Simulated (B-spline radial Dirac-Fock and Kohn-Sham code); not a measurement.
Atomic Sg. The calculation used Dirac partial waves in the static Dirac–Fock field with Furness–McCarthy exchange, no polarisation or absorption (a radial B-spline solver).

What should this plot look like? A map of the Sherman function for elastic electron scattering over angle and energy (one row an energy, not to scale).

The largest polarisation on this grid is S = −0.91 at 363 eV and 50°. At the highest energy, 54.6 keV, the extreme is −0.61 near 120°. The model is rough under about 200 eV.

The computed plot:

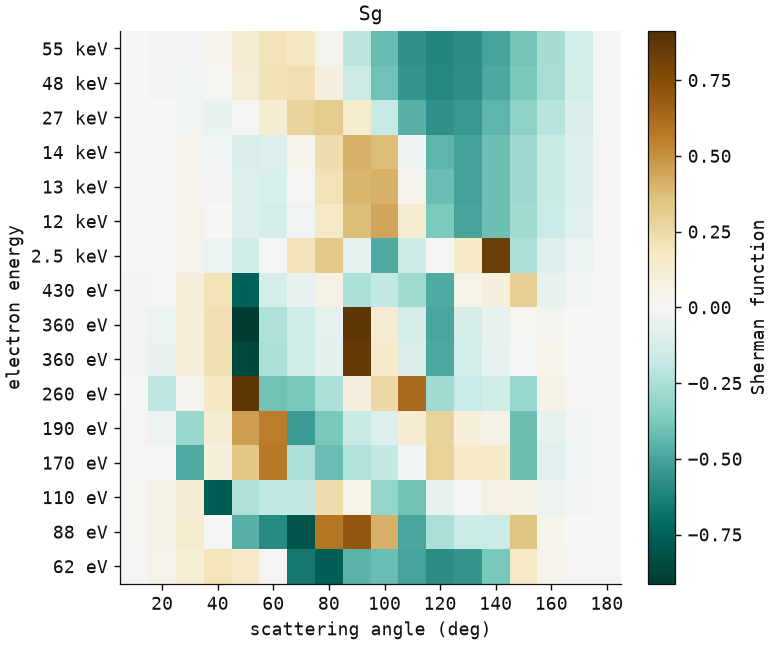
